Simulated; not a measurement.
# Band structure of 1T-ZnF₂ monolayer in an electric field

1T-ZnF₂ monolayer, with a = 3.159 Å in the plane. Calculated with the PBE functional (a plane-wave cutoff of 420 eV and 24 × 24 × 1 k-points). The field stands at right angles to the layer. Each panel has its zero at its own valence-band top.

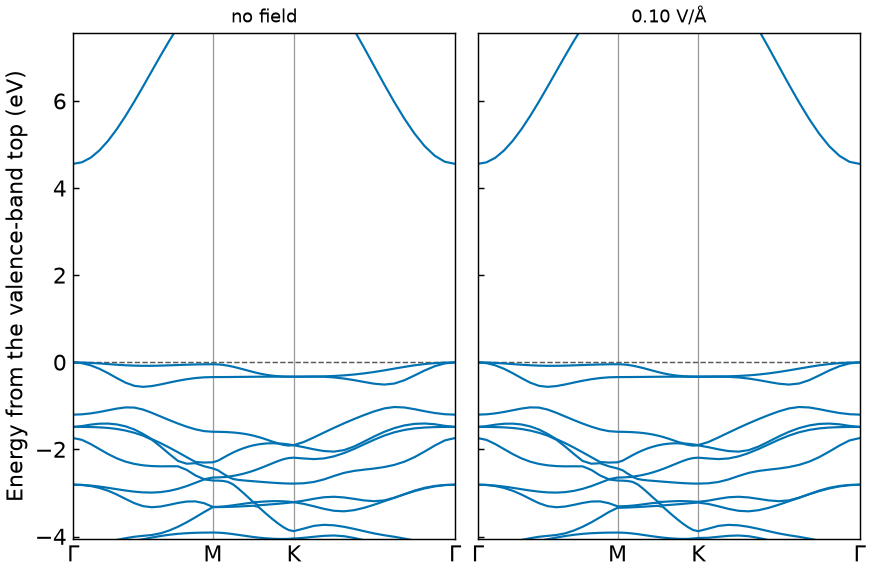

```
   field  gap on the path (eV)  smallest vertical gap (eV)  valence top  conduction bottom
no field                  4.56                        4.56            Γ                  Γ
0.10 V/Å                  4.56                        4.56            Γ                  Γ
```

The gap on this path changes by less than 0.01 eV. Gaps from PBE tend to fall short of measured ones, often by a third or more.

What the underlying runs cost (PBE-D3(BJ), ZnF2, 3 atoms, k-mesh 24×24×1, cutoff 420 eV), all on 2 threads of Intel Xeon Platinum 8488C (Sapphire Rapids), shared host:

| run | wall time |
| --- | --- |
| SCF, bands and DOS | 8.6 s |
| SCF and bands | 9.1 s |
